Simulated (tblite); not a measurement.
# Frequency calculation of AlH2SF3

System: AlH2SF3.
Method: GFN2-xTB, R-SCC (tblite 0.8.0).

The geometry was optimised with GFN2-xTB.

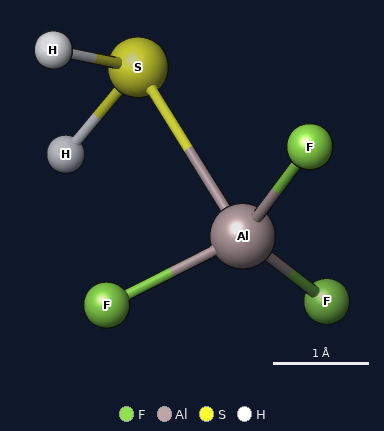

Figure 1. The structure as given in the input (ball-and-stick view, seen at a tilt). Sticks mark near contacts. Bond lengths as drawn: Al–F 1.64 to 1.65 Å, Al–S 2.47 Å and H–S 1.33 Å.

## Input file (xtb_job.py)
```python
import json
import numpy as np
from tblite.interface import Calculator
from tblite.interface import symbols_to_numbers
from ase.data import atomic_masses

symbols = list(map(str, np.loadtxt("molecule.xyz", skiprows=2, usecols=0, dtype=str, ndmin=1)))
numbers = np.array(symbols_to_numbers(symbols))
positions = np.loadtxt("molecule.xyz", skiprows=2, usecols=(1, 2, 3), ndmin=2) / 0.529177210903

xtb = Calculator("GFN2-xTB", numbers, positions, charge=0, uhf=0)
xtb.set("verbosity", 0)
xtb.set("accuracy", 0.01)
sp = xtb.singlepoint()
h = 0.005  # bohr
n = positions.size
H, D = np.zeros((n, n)), np.zeros((n, 3))
for a in range(n):
    g, d = [], []
    for sign in (1, -1):
        x = positions.ravel().copy()
        x[a] += sign * h
        xtb.update(x.reshape(-1, 3))
        y = xtb.singlepoint()
        g.append(y.get('gradient').ravel())
        d.append(y.get('dipole'))
    H[a], D[a] = (g[0] - g[1]) / (2 * h), (d[0] - d[1]) / (2 * h)
mass = np.repeat(atomic_masses[numbers], 3)
H = (H + H.T) / 2 / np.sqrt(np.outer(mass, mass))
# project out translations and rotations
com = positions - atomic_masses[numbers] @ positions / atomic_masses[numbers].sum()
T = [np.tile(v, len(numbers)) for v in np.eye(3)] + [np.cross(com, v).ravel() for v in np.eye(3)]
U, sv, _ = np.linalg.svd((np.array(T) * np.sqrt(mass)).T)
Q = U[:, (sv > 1e-3 * sv.max()).sum():]
w, V = np.linalg.eigh(Q.T @ H @ Q)
freq = np.sign(w) * np.sqrt(np.abs(w)) * 5140.487
inten = (((Q @ V).T / np.sqrt(mass)) @ D) ** 2
inten = inten.sum(axis=1) * 974.88
print(f"E = {sp.get('energy'):.8f} Eh, max gradient {np.abs(sp.get('gradient')).max():.2e} Eh/bohr")
print("mode   frequency/cm^-1   IR/(km/mol)")
for i, (v, s) in enumerate(zip(freq, inten), 1):
    print(f"{i:4d} {v:14.2f} {s:14.3f}")
zpe = freq[freq > 0].sum() / 2 / 219474.63
print(f"imaginary modes: {(freq < -10).sum()}, zero-point energy {zpe:.6f} Eh = {zpe * 627.5095:.4f} kcal/mol")
out = {k: np.asarray(sp.get(k)).tolist() for k in ("energy", "gradient", "charges", "dipole", "orbital-energies", "orbital-occupations")}
out.update(symbols=symbols, positions=(positions * 0.529177210903).tolist(), frequencies=freq.tolist(), intensities=inten.tolist(), zpe=zpe)
json.dump(out, open("results.json", "w"))
```

## File molecule.xyz
```
7
start geometry
F     -0.599698    -0.742357     1.454266
Al     0.293931    -0.970004     0.083345
F     -0.426968    -1.762902    -1.161817
F      1.929206    -0.934784     0.235826
S     -0.058017     1.349776    -0.700865
H      0.222527     1.811223     0.519473
H     -1.360881     1.249148    -0.430128
```

Hardware: 1 thread of Intel Xeon @ 2.70GHz, 189 GiB of memory available, shared host.

Run as:
```bash
python xtb_job.py
```

## Output
```
E = -19.79635929 Eh, max gradient 2.53e-05 Eh/bohr
mode   frequency/cm^-1   IR/(km/mol)
   1          49.59         26.011
   2         117.53          4.259
   3         121.48          1.563
   4         192.62         30.175
   5         193.49         37.418
   6         213.22         25.608
   7         309.28        143.996
   8         431.47          0.808
   9         443.99         78.681
  10         613.37         35.022
  11         832.88        162.332
  12         862.58        163.757
  13        1115.87          1.882
  14        2393.23         53.761
  15        2395.19         66.000
imaginary modes: 0, zero-point energy 0.023433 Eh = 14.7043 kcal/mol
```

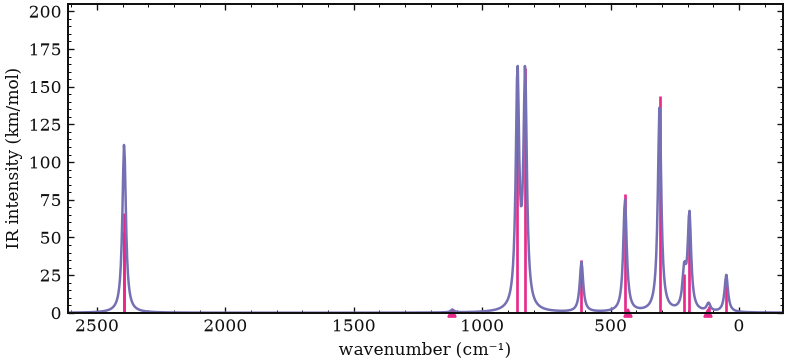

Figure 2. Harmonic infrared spectrum, unscaled: sticks (degenerate modes added up, dark ones marked on the axis) with a Lorentzian envelope of 16 cm⁻¹ full width, scaled to the tallest stick. 15 modes from 50 to 2395 cm⁻¹, none imaginary. The strongest line is at 863 cm⁻¹ (164 km/mol). All modes, in cm⁻¹ (km/mol): 50 (26), 118 (4.3), 121 (1.6), 193 (30), 193 (37), 213 (26), 309 (144), 431 (0.8), 444 (79), 613 (35), 833 (162), 863 (164), 1116 (1.9), 2393 (54), 2395 (66).

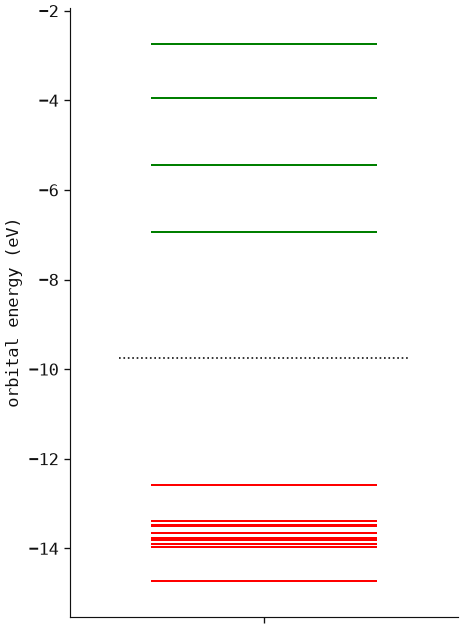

Figure 3. Orbital energies near the frontier; the dotted line parts filled from empty levels, and levels within 0.02 eV of each other stand side by side. Highest filled −12.59 eV, lowest empty −6.93 eV, 5.66 eV apart.

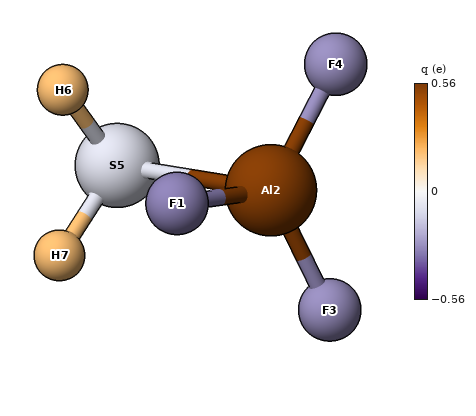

Figure 4. Mulliken charges, as the colour of each atom (ball-and-stick view, seen at a tilt; atoms are numbered from 1 in the order of the input). By element: F −0.30 to −0.28, Al +0.54, S −0.08 and H +0.20 e.

## Results in brief

```csv
quantity,value
outcome,converged
total energy,−19.796359 hartree
basis functions,32
largest force,0.002 eV/Å
HOMO,−12.59 eV
LUMO,−6.93 eV
zero-point energy,0.023433 hartree
dipole moment,4.32 D
"wavenumbers, lowest and highest",50 and 2395 cm⁻¹
wall time,0.53 s
peak memory,0.067 GiB
```
